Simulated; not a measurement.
# Density of states of amorphous Ge at 5.66 g/cm³ by PBE, PBEsol and r²SCAN

Amorphous Ge at 5.66 g/cm³. The cell has 72 atoms. It was melted and quenched with a classical force field, then relaxed with PBE. The same atoms were then run with PBE, PBEsol and r²SCAN, each at the Γ point alone. Each curve has its zero at its own highest filled level.

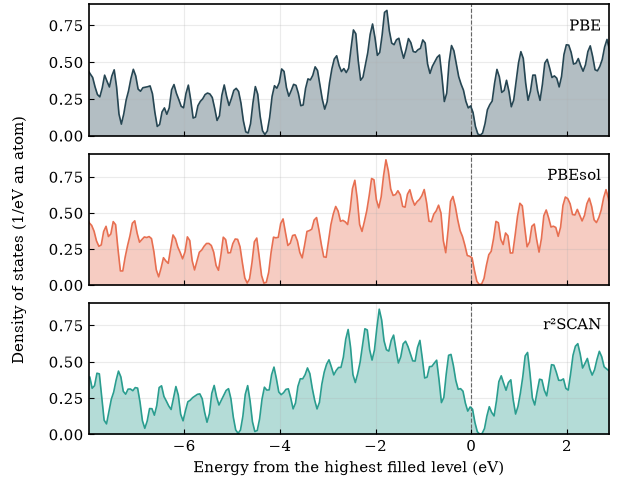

| functional | gap (eV) |
| --- | --- |
| PBE | 0.36 |
| PBEsol | 0.36 |
| r²SCAN | 0.38 |

From PBE to r²SCAN the gap grows by 0.02 eV, from 0.36 to 0.38 eV.

Unless a measurement is named, the values are calculated.

What the underlying runs cost (SCF and DOS, Ge, 72 atoms, k-mesh 1×1×1), all on 4 threads of Intel Xeon Platinum 8375C at 2.90GHz (Ice Lake), shared host:

| level | cutoff | wall time |
| --- | --- | --- |
| PBE | 420 eV | 25 s |
| r2SCAN | 500 eV | 59 s |
| PBEsol | 420 eV | 24 s |
